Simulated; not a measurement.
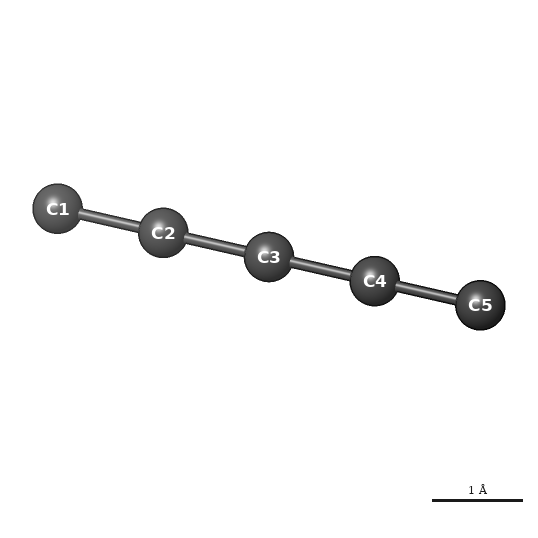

Source: calculation with the program.

Atoms carry their numbers in the input. Geometry: a fixed input geometry, not necessarily a minimum.

List the bonds and their lengths.

```csv
bond,length (Å)
C1–C2,1.280
C2–C3,1.280
C3–C4,1.280
C4–C5,1.280
```
